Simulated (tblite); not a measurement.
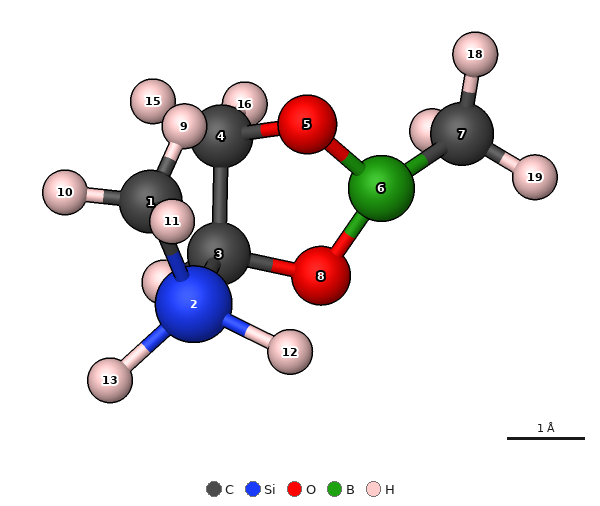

Fig. 1: The structure as given in the input (ball-and-stick view, seen at a tilt; atoms are numbered from 1 in the order of the input). Bond lengths as drawn: B–C 1.60 Å, B–O 1.46 to 1.47 Å, C–C 1.53 Å, C–H 1.09 to 1.12 Å, C–O 1.40 to 1.42 Å, C–Si 1.86 Å and H–Si 1.47 to 1.49 Å.

Geometry relaxation, with input and output: C$_{4}$H$_{11}$BO$_{2}$Si (part 1 of 3)

System: C$_{4}$H$_{11}$BO$_{2}$Si.
Method: GFN2-xTB geometry optimisation, gas phase (tblite 0.8.0).

## Input
```
{"job": {"kind": "relax", "xc": "GFN2-xTB", "basis": "xTB"}, "charge": 0, "multiplicity": 1}
C     -2.508100     0.662600     0.522100
Si    -1.669300    -0.986100     0.334900
C     -0.187800    -0.894500    -0.789100
C      0.173900     0.570500    -1.043400
O      0.488900     0.931900     0.289800
B      1.468500    -0.123300     0.586800
C      3.032400     0.210500     0.457800
O      0.918600    -1.313700    -0.049800
H     -1.786900     1.498500     0.437400
H     -3.298900     0.821400    -0.257500
H     -3.028400     0.723400     1.504800
H     -1.209400    -1.476200     1.664500
H     -2.671100    -1.900900    -0.241000
H     -0.320000    -1.449600    -1.729300
H     -0.659400     1.175600    -1.420800
H      1.104200     0.662200    -1.603300
H      3.402800    -0.050400    -0.540100
H      3.166700     1.301300     0.631000
H      3.573200    -0.353900     1.237600
```

The first line tells a small driver script what to run in tblite; the rest is the geometry in Å.

Machine: 1 CPU thread, shared host.

Launched with:
```bash
OMP_NUM_THREADS=1 python <driver script> task.json out
```

## Log
```
step      E/eV     max force
  0    -687.99885    3.378
  1    -688.35885    1.798
  2    -688.49205    1.072
  3    -688.55650    0.737
  4    -688.62498    0.560
  5    -688.65857    0.500
  6    -688.73186    0.648
  7    -688.79304    0.839
  8    -688.86033    0.702
  9    -688.91358    0.611
 10    -688.97418    0.599
 11    -689.04805    0.807
 12    -689.13224    0.818
 13    -689.20989    0.606
 14    -689.27885    0.638
 15    -689.33181    0.658
 16    -689.37937    0.756
 17    -689.41157    0.758
 18    -689.45324    0.684
 19    -689.48201    0.439
 20    -689.52073    0.432
 21    -689.54993    0.494
 22    -689.57839    0.392
 23    -689.59163    0.257
 24    -689.59993    0.302
 25    -689.60826    0.240
 26    -689.61435    0.184
 27    -689.61746    0.157
 28    -689.62071    0.155
 29    -689.62394    0.153
 30    -689.62659    0.154
 31    -689.62827    0.085
 32    -689.62958    0.074
 33    -689.63107    0.092
 34    -689.63268    0.142
 35    -689.63421    0.129
 36    -689.63547    0.073
 37    -689.63644    0.068
 38    -689.63723    0.063
 39    -689.63796    0.073
 40    -689.63861    0.052
 41    -689.63917    0.061
 42    -689.63968    0.062
 43    -689.64014    0.055
 44    -689.64058    0.043
 45    -689.64096    0.037
 46    -689.64129    0.036
 47    -689.64162    0.043
 48    -689.64196    0.040
 49    -689.64227    0.038
 50    -689.64258    0.036
 51    -689.64289    0.044
 52    -689.64321    0.037
 53    -689.64350    0.036
 54    -689.64374    0.033
 55    -689.64398    0.039
 56    -689.64428    0.045
 57    -689.64464    0.037
 58    -689.64500    0.043
 59    -689.64533    0.040
 60    -689.64565    0.056
 61    -689.64597    0.054
 62    -689.64624    0.037
 63    -689.64646    0.032
 64    -689.64667    0.031
 65    -689.64694    0.045
 66    -689.64723    0.044
 67    -689.64749    0.039
 68    -689.64763    0.034
 69    -689.64778    0.028
 70    -689.64792    0.033
 71    -689.64814    0.033
 72    -689.64829    0.033
 73    -689.64854    0.038
 74    -689.64878    0.039
 75    -689.64902    0.035
 76    -689.64917    0.026
 77    -689.64929    0.029
 78    -689.64940    0.023
 79    -689.64950    0.019
 80    -689.64957    0.019
 81    -689.64964    0.026
 82    -689.64971    0.027
 83    -689.64979    0.018
 84    -689.64987    0.017
 85    -689.64993    0.019
 86    -689.64999    0.027
 87    -689.65008    0.027
 88    -689.65016    0.022
 89    -689.65024    0.020
 90    -689.65033    0.024
 91    -689.65045    0.030
 92    -689.65059    0.038
 93    -689.65075    0.038
 94    -689.65090    0.031
 95    -689.65110    0.029
 96    -689.65141    0.039
 97    -689.65184    0.057
 98    -689.65232    0.064
 99    -689.65275    0.051
100    -689.65306    0.043
101    -689.65331    0.040
102    -689.65354    0.061
103    -689.65397    0.055
104    -689.65441    0.042
105    -689.65501    0.051
106    -689.65527    0.057
107    -689.65579    0.057
108    -689.65625    0.062
109    -689.65686    0.052
110    -689.65796    0.058
111    -689.65876    0.057
112    -689.66007    0.073
113    -689.66104    0.074
114    -689.66211    0.078
115    -689.66266    0.061
116    -689.66366    0.065
117    -689.66427    0.072
118    -689.66513    0.089
119    -689.66605    0.092
120    -689.66736    0.112
121    -689.66897    0.124
122    -689.67085    0.129
123    -689.67266    0.098
124    -689.67330    0.094
125    -689.67482    0.110
126    -689.67583    0.087
127    -689.67684    0.056
128    -689.67874    0.094
129    -689.67956    0.057
130    -689.68050    0.086
131    -689.68123    0.066
132    -689.68218    0.068
133    -689.68265    0.084
134    -689.68312    0.073
135    -689.68367    0.033
136    -689.68398    0.039
137    -689.68441    0.050
138    -689.68494    0.058
139    -689.68587    0.081
140    -689.68694    0.077
141    -689.68788    0.109
142    -689.68882    0.145
143    -689.69017    0.084
144    -689.69175    0.063
145    -689.69343    0.099
146    -689.69464    0.216
147    -689.69635    0.075
148    -689.69772    0.064
149    -689.69921    0.115
150    -689.69994    0.080
151    -689.70094    0.067
152    -689.70195    0.150
153    -689.70298    0.126
154    -689.70389    0.096
155    -689.70483    0.109
156    -689.70549    0.060
157    -689.70592    0.047
158    -689.70623    0.045
159    -689.70646    0.028
160    -689.70668    0.032
161    -689.70681    0.033
162    -689.70704    0.031
163    -689.70730    0.035
164    -689.70762    0.043
165    -689.70795    0.039
166    -689.70836    0.059
167    -689.70880    0.045
168    -689.70927    0.032
169    -689.70951    0.046
170    -689.70974    0.045
171    -689.70996    0.029
172    -689.71022    0.026
173    -689.71037    0.021
174    -689.71045    0.025
175    -689.71051    0.021
176    -689.71057    0.019
177    -689.71062    0.015
178    -689.71066    0.017
179    -689.71070    0.019
180    -689.71076    0.020
181    -689.71084    0.023
182    -689.71094    0.027
183    -689.71106    0.024
184    -689.71118    0.029
185    -689.71132    0.031
186    -689.71146    0.030
187    -689.71161    0.031
188    -689.71175    0.030
189    -689.71191    0.040
190    -689.71208    0.047
191    -689.71227    0.047
192    -689.71248    0.038
193    -689.71271    0.037
194    -689.71298    0.053
195    -689.71334    0.060
196    -689.71361    0.083
197    -689.71393    0.030
198    -689.71408    0.026
199    -689.71416    0.021
200    -689.71423    0.023
201    -689.71431    0.020
202    -689.71438    0.019
203    -689.71444    0.016
204    -689.71449    0.010
```

## Trajectory as extended XYZ (Å, eV, eV/Å), 25 of the 205 frames kept, from step=0 to step=204
```
19
Properties=species:S:1:pos:R:3:forces:R:3 step=0 energy=-687.99885
C    -2.5081    0.6626    0.5221   -1.0820   1.3500   0.0050
Si   -1.6693   -0.9861    0.3349   -0.7880  -0.7940   1.0440
C    -0.1878   -0.8945   -0.7891   -0.2480   0.5580  -1.4460
C     0.1739    0.5705   -1.0434   -0.8250  -0.2780   0.6770
O     0.4889    0.9319    0.2898    1.4060  -0.1950   0.5290
B     1.4685   -0.1233    0.5868   -1.4660  -0.4650  -3.0080
C     3.0324    0.2105    0.4578   -0.3080   0.1950   1.5720
O     0.9186   -1.3137   -0.0498    1.9550   0.7350   1.3640
H    -1.7869    1.4985    0.4374   -0.6200  -0.4360   0.2950
H    -3.2989    0.8214   -0.2575    0.6860  -0.1120   0.6630
H    -3.0284    0.7234    1.5048    0.4240   0.0850  -0.7440
H    -1.2094   -1.4762    1.6645   -0.0910   0.0560  -0.3700
H    -2.6711   -1.9009   -0.2410    0.1150  -0.1220   0.0010
H    -0.3200   -1.4496   -1.7293    0.5290  -0.1560   0.2890
H    -0.6594    1.1756   -1.4208    0.4100  -0.0170  -0.0090
H     1.1042    0.6622   -1.6033   -0.2230   0.0760  -0.6290
H     3.4028   -0.0504   -0.5401   -0.1950  -0.0270   0.5020
H     3.1667    1.3013    0.6310    0.1280  -0.8390  -0.1210
H     3.5732   -0.3539    1.2376    0.1930   0.3860  -0.6130
19
Properties=species:S:1:pos:R:3:forces:R:3 step=8 energy=-688.86033
C    -2.5693    0.6889    0.5509   -0.0680   0.0930   0.0560
Si   -1.7341   -1.0329    0.3759   -0.0610   0.1400   0.1720
C    -0.2163   -0.8913   -0.7937    0.1650   0.2330  -0.2770
C     0.0861    0.5796   -1.0825    0.1630   0.1750  -0.0980
O     0.7020    0.9899    0.1268    0.1730  -0.1130  -0.2130
B     1.5337   -0.1149    0.3786   -0.0430   0.2510   0.0670
C     3.0687    0.1801    0.5990   -0.2260  -0.0930  -0.0560
O     0.9957   -1.2615   -0.1200    0.1920   0.1240   0.6640
H    -1.8548    1.5151    0.5175   -0.0330  -0.2570  -0.0310
H    -3.3059    0.8591   -0.2435    0.1880  -0.0740   0.2180
H    -3.0862    0.8057    1.5070   -0.0150  -0.2360  -0.1980
H    -1.2188   -1.5144    1.6756   -0.1280   0.0520  -0.1960
H    -2.6746   -1.9942   -0.2411    0.1050   0.1020   0.0990
H    -0.1642   -1.5105   -1.6832   -0.5730  -0.0250  -0.2910
H    -0.7119    1.2627   -1.3676   -0.2110  -0.2570   0.1850
H     0.8781    0.6532   -1.8422   -0.1430  -0.0510  -0.3500
H     3.4061   -0.0771   -0.4069    0.4650   0.1380   0.0840
H     3.1871    1.2552    0.7379    0.2190  -0.2720   0.1310
H     3.6685   -0.3838    1.3041   -0.1700   0.0710   0.0350
19
Properties=species:S:1:pos:R:3:forces:R:3 step=17 energy=-689.41157
C    -2.6217    0.6655    0.5972    0.0480  -0.0470   0.0550
Si   -1.7381   -1.0169    0.3804   -0.2760   0.0890   0.3190
C    -0.2341   -0.8176   -0.7763    0.2820  -0.0570  -0.0260
C     0.0466    0.5987   -1.2660   -0.2340   0.1710   0.2320
O     1.0629    1.0811   -0.4323    0.4040   0.1430   0.2230
B     1.6762   -0.0052    0.1574    0.0960   0.1650   0.1570
C     3.1676    0.1515    0.7174   -0.0840  -0.1260  -0.0900
O     0.9379   -1.1364   -0.0211    0.4080  -0.1910   0.2360
H    -1.8844    1.4698    0.6539   -0.1980  -0.0570   0.0110
H    -3.3013    0.8706   -0.2333    0.1510   0.0160   0.1410
H    -3.2080    0.7079    1.5165    0.0730  -0.1100  -0.1720
H    -1.2704   -1.5384    1.6631    0.0850   0.0520   0.0630
H    -2.6305   -2.0236   -0.1985   -0.1080  -0.0020  -0.1230
H    -0.2681   -1.4931   -1.6200   -0.0230  -0.3820  -0.2590
H    -0.8410    1.1980   -1.1995   -0.3990   0.6380   0.0950
H     0.4110    0.6795   -2.2784    0.1750  -0.2970  -0.6730
H     3.7668   -0.0388   -0.1729    0.2130   0.0000   0.0460
H     3.3761    1.1827    1.0093   -0.1340  -0.2300   0.0330
H     3.5426   -0.5259    1.4955   -0.4790   0.2230  -0.2680
19
Properties=species:S:1:pos:R:3:forces:R:3 step=26 energy=-689.61435
C    -2.6308    0.6352    0.6276   -0.0130   0.0040   0.0310
Si   -1.7262   -1.0283    0.4097   -0.0710   0.1620   0.0510
C    -0.2150   -0.7902   -0.7520    0.0490  -0.0420   0.0150
C     0.0196    0.6217   -1.3325    0.0750   0.0780  -0.0330
O     1.2030    1.0901   -0.7140    0.0440  -0.1300  -0.0990
B     1.7610    0.0629    0.0021    0.0420   0.0270   0.0320
C     3.1832    0.1477    0.7038   -0.0590  -0.0080  -0.0070
O     0.9713   -1.0466    0.0101    0.0210   0.0420   0.0540
H    -1.9377    1.4652    0.7503   -0.0160  -0.0480   0.0760
H    -3.2695    0.8711   -0.2215    0.0300  -0.0510   0.0180
H    -3.2635    0.6100    1.5100   -0.0210  -0.0050  -0.0210
H    -1.2495   -1.5219    1.7032    0.0240  -0.0110  -0.0350
H    -2.6431   -1.9942   -0.2202    0.0500   0.0230   0.0240
H    -0.2356   -1.5360   -1.5511    0.0320  -0.0020  -0.1050
H    -0.7838    1.3276   -1.1132   -0.0310  -0.0200  -0.0330
H     0.1771    0.5969   -2.4196   -0.0010   0.0080   0.0590
H     3.9735   -0.0427   -0.0219   -0.0790  -0.0200   0.0350
H     3.3777    1.1299    1.1256   -0.0770  -0.0020  -0.0290
H     3.2783   -0.5891    1.4960    0.0010  -0.0040  -0.0320
19
Properties=species:S:1:pos:R:3:forces:R:3 step=34 energy=-689.63268
C    -2.6428    0.6341    0.6543    0.0200  -0.0110   0.0040
Si   -1.7091   -1.0093    0.4148   -0.1070   0.0790   0.0490
C    -0.2043   -0.7800   -0.7550   -0.0390  -0.0190  -0.0010
C     0.0301    0.6205   -1.3631    0.0420   0.0390  -0.0550
O     1.2652    1.0578   -0.8321   -0.0360  -0.0180   0.0280
B     1.7790    0.0693   -0.0369    0.0210   0.0000   0.0010
C     3.1691    0.1446    0.7100    0.0060  -0.0100   0.0070
O     0.9637   -1.0152    0.0384   -0.0430   0.0170  -0.0120
H    -1.9614    1.4661    0.8215   -0.0430  -0.0190   0.0150
H    -3.2531    0.8673   -0.2167    0.0470   0.0270   0.0480
H    -3.3086    0.5876    1.5123    0.0240  -0.0480  -0.0520
H    -1.2270   -1.5214    1.6975    0.0450   0.0060  -0.0100
H    -2.6211   -1.9765   -0.2116   -0.0070  -0.0240  -0.0150
H    -0.2008   -1.5316   -1.5505   -0.0060  -0.0560  -0.0200
H    -0.7495    1.3423   -1.1008    0.0590   0.0050   0.0280
H     0.1119    0.5881   -2.4549    0.0020  -0.0170  -0.0300
H     3.9874   -0.0526    0.0224   -0.0010   0.0410  -0.0230
H     3.3408    1.1217    1.1497    0.0070   0.0160  -0.0160
H     3.2206   -0.6035    1.4934    0.0090  -0.0110   0.0560
19
Properties=species:S:1:pos:R:3:forces:R:3 step=42 energy=-689.63968
C    -2.6466    0.6386    0.6682    0.0120  -0.0350  -0.0110
Si   -1.7124   -0.9991    0.4118   -0.0260   0.0260   0.0000
C    -0.2144   -0.7785   -0.7674    0.0180  -0.0010   0.0280
C     0.0415    0.6152   -1.3843    0.0240   0.0280  -0.0140
O     1.2915    1.0309   -0.8704   -0.0270  -0.0070   0.0050
B     1.7754    0.0582   -0.0386    0.0150  -0.0140  -0.0210
C     3.1603    0.1427    0.7182    0.0000   0.0170  -0.0140
O     0.9380   -1.0077    0.0525    0.0180  -0.0320  -0.0030
H    -1.9776    1.4713    0.8763   -0.0300  -0.0480   0.0260
H    -3.2340    0.8935   -0.2113    0.0140   0.0290   0.0340
H    -3.3334    0.5518    1.5057    0.0090   0.0150  -0.0380
H    -1.1923   -1.5113    1.6804   -0.0060   0.0120  -0.0040
H    -2.6175   -1.9783   -0.2085   -0.0250   0.0030   0.0060
H    -0.2018   -1.5463   -1.5500    0.0030   0.0200   0.0050
H    -0.7116    1.3554   -1.0969   -0.0020  -0.0080  -0.0230
H     0.1024    0.5831   -2.4777   -0.0080  -0.0110   0.0070
H     3.9801   -0.0387    0.0284    0.0120  -0.0210  -0.0050
H     3.3225    1.1262    1.1470   -0.0160   0.0220   0.0220
H     3.2201   -0.5978    1.5092    0.0140   0.0070   0.0010
```

The GFN2-xTB geometry optimisation behind this (19 atoms in its input) needed 1.5 s of wall time on one thread of Arm Neoverse V1, with a peak memory of 0.18 GiB. The machine was shared with other jobs, which can slow a run.
